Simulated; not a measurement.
# Run report: SnH2Cl2O, molecular dynamics (part 6 of 6)

SnH2Cl2O; RKS B3LYP/def2-SVP. It belongs to a series of runs on one base structure; here: dynamics from the start.

Geometry of the input (Å):
```
Sn 0.0047  0.0047  0.2441
H  0.3050  0.2315  1.9050
Cl 1.9955  -0.1231  -1.0122
Cl -1.2644  1.7632  -0.6809
O  -0.9954  -1.6859  0.0345
H  -1.2090  -1.8883  -0.8886
```

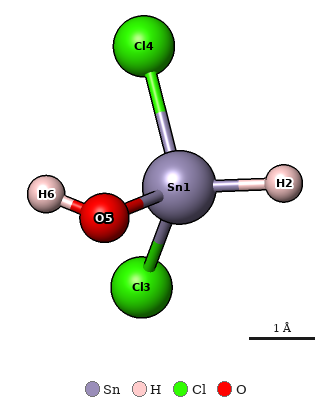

Figure 1. The geometry at step 250 of the log (ball-and-stick view, seen at a tilt; atoms are numbered from 1 in the order of the input).

Results in brief

| quantity | value |
| --- | --- |
| outcome | finished |
| mean temperature over the second half | 147 K |
| trajectory | 250 steps, 125 fs |
| ensemble | nvt_nose_hoover |
| temperature in the input | 300.0 K |
| time step | 0.5 fs |
| potential energy (last step) | −32951.8680 eV |
| mean-field energy (last step) | −32951.8680 eV |
| largest force (length of the vector) (last step) | 1.251 eV/Å |
| hardware | 2 threads of Arm Neoverse V1, 24 GiB of memory available, shared host |
| wall time | 9.1 min (CPU time 17 min) |
| peak memory | 0.19 GiB |

Notes

So short a trajectory is not equilibrated. The mean temperature stays far from the 300 K of the thermostat over the second half: the run isn't equilibrated.
